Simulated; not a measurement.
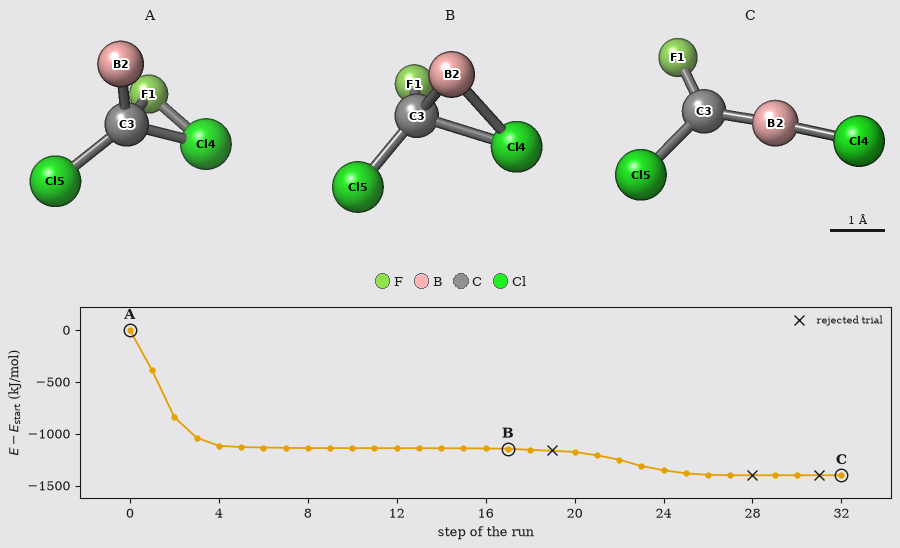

Frames of a relaxation of BCCl$_{2}$F, marked on the history of the run. The picture is a ball-and-stick view, seen from a free direction.



Theory: RKS PBE-D4/def2-SVP. Settings: force threshold 0.03 eV/Å; at most 250 steps.

**Describe the path.**

The atom that moves furthest after the best rigid fit is B2 (1.75 Å). By element the largest moves are B 1.75 Å, Cl 1.60 Å, F 1.49 Å, C 0.70 Å. Among the contacts that change: F1–Cl4 1.467 → 4.096 Å, C3–Cl4 1.722 → 3.103 Å, Cl4–Cl5 2.959 → 4.155 Å, B2–Cl4 2.710 → 1.690 Å. New bonds form, among them: B2–Cl4 (2.71 → 1.69 Å). Bonds break, among them: C3–Cl4 (1.72 → 3.10 Å), F1–Cl4 (1.47 → 4.10 Å). Among the angles between lasting bonds that change: F1–C3–B2 100.1° → 128.4°, B2–C3–Cl5 120.8° → 116.5°, F1–C3–Cl5 112.8° → 115.1°. The energy falls by 1400.3 kJ/mol in 29 accepted moves (32 points after the start). Largest force component: 24 eV/Å at the start, 0.028 eV/Å at the end. The line search rejected the trial steps at points 19, 28, 31 of the run, counted from 0. The forces were under the threshold at step 10 (counted from 0), but the run went on from there. Cost: 21 s on 2 threads of Intel Xeon 6975P-C (shared host). From step 0 to 17: F and Cl atoms move most (0.79 Å), energy −1144.8 kJ/mol. From step 17 to 32: B and Cl atoms move most (1.23 Å), energy −255.5 kJ/mol.

```csv
step,"E − E(0), kJ/mol","largest force component, eV/Å",note
0,0.00,24.1697,
1,-387.97,15.7895,
2,-840.10,7.5701,
3,-1038.06,3.1900,
4,-1115.85,1.6535,
5,-1128.80,0.6278,
6,-1133.11,0.4304,
7,-1136.20,0.6020,
8,-1138.52,0.5804,
9,-1138.85,0.1823,
10,-1139.07,0.0296,
11,-1139.12,0.0323,
12,-1139.28,0.0970,
13,-1139.57,0.1294,
15,-1140.92,0.2365,
16,-1141.82,0.2534,
17,-1144.81,0.7517,
18,-1155.21,1.3968,
19,-1154.53,2.6106,rejected
20,-1175.47,1.8099,
22,-1250.30,2.1398,
23,-1311.04,1.2486,
24,-1352.44,1.2321,
25,-1381.81,0.7151,
26,-1396.33,0.3246,
27,-1400.10,0.0524,
29,-1400.17,0.0593,
30,-1400.20,0.0871,
31,-1400.00,0.1824,rejected
32,-1400.27,0.0280,
```
